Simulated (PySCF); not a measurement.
# CH$_{5}$AlF$_{3}$N: what the fields show

```xyz
11

F     0.5632    0.5334   -0.7609
Al   -0.0152    1.3073    0.6168
F     0.1677    0.4843    2.0731
F    -1.4148    2.2210    0.4380
C     0.9558    4.1011    0.5886
N     1.3798    2.7119    0.8478
H     0.1200    4.3478    1.2513
H     0.5994    4.1782   -0.4440
H     1.7807    4.8074    0.7476
H     2.1519    2.4556    0.2315
H     1.7343    2.6160    1.8002
```

Geometry: PBE0-D3(BJ)/def2-SVPD.

Method: wB97M-D3(BJ)/def2-SVPD, SCF density, gas phase (PySCF 2.14.0).

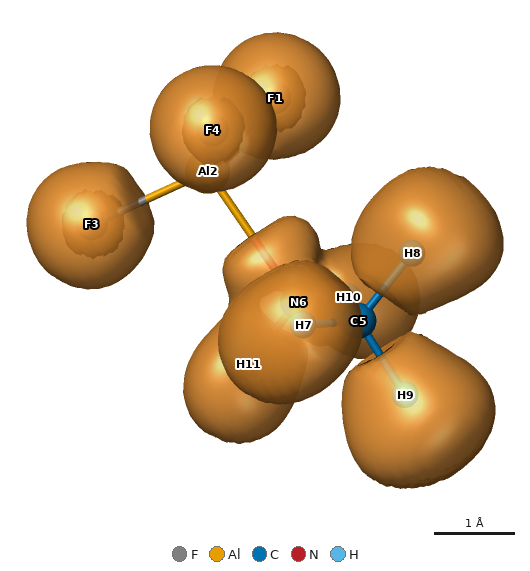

Figure 1. Isosurface of the ELF at 0.75 (orange), seen at an oblique angle. Core shells and regions of very low density are left out.

> What do the ELF domains correspond to?

The ELF exceeds this value in three regions around hydrogen nuclei, three regions wrapped around F (the valence shell of each) and one joined region spread over several atoms (H, N), in which their bonds and any lone pairs are merged. Profiles from the grid: C–N (1.48 Å): the ELF peaks at about 0.95 between the atoms (a covalent bond). Al–F (1.68 Å): the ELF peaks at about 0.85 in the valence shell of F, 0.6 Å from its nucleus, and is about 0.30 at the midpoint.

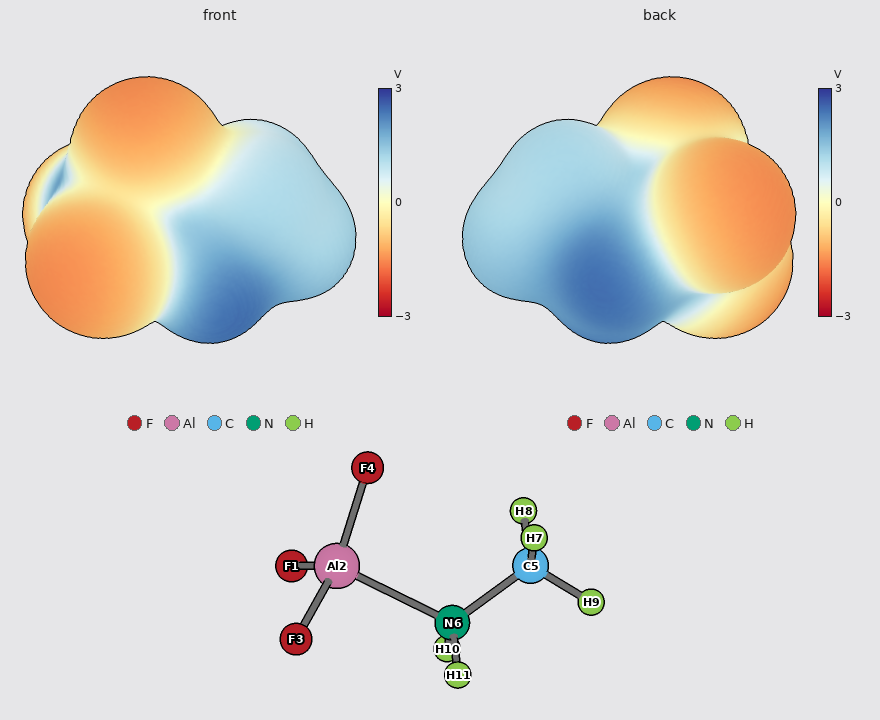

Figure 2. The electrostatic potential painted on the density surface at 0.001 e/bohr³, seen from the front and from behind; the colour scale runs from red (negative) to blue (positive). The bare structure is drawn below in the same view.

> Which sites attract a positive test charge, and which a negative one?

A positive charge is drawn to the negative regions and a negative charge to the positive ones. The most negative region (about −1.5 V, or −35 kcal/mol for a unit charge) lies over F1, F3 and F4, the most positive (about +2.4 V, or +55 kcal/mol for a unit charge) over H10 and H11.

> How polar is the molecule by this calculation?

Its dipole moment is 6.51 D.

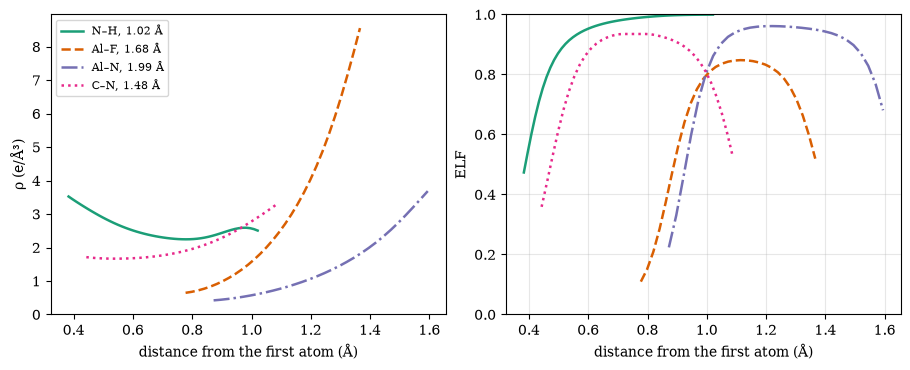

Figure 3. Electron density and ELF along straight lines between neighbouring atoms. The curves leave out the atomic cores.

> Compare the contacts.

N–H (1.02 Å): ρ at the midpoint is about 2.8 e/Å³; the ELF climbs to about 1 towards the hydrogen, as it does in any bond to H; an ordinary covalent bond to hydrogen.
Al–F (1.68 Å): ρ is about 0.77 e/Å³ halfway; the ELF peaks at about 0.85 in the valence shell of F, 0.6 Å from its nucleus, and is about 0.30 at the midpoint.
Al–N (1.99 Å): ρ is about 0.57 e/Å³ halfway; the ELF peaks at about 0.95 between the atoms: a polar covalent bond.
C–N (1.48 Å): the density is about 1.8 e/Å³ at the midpoint; the ELF peaks at about 0.95 between the atoms (a shared electron pair).

Cost: the PySCF run behind this (11 atoms in its input) took 33 s on one thread of AMD EPYC 9R45, with a peak memory of 0.8 GiB. The host was shared with other jobs, which can slow a run.
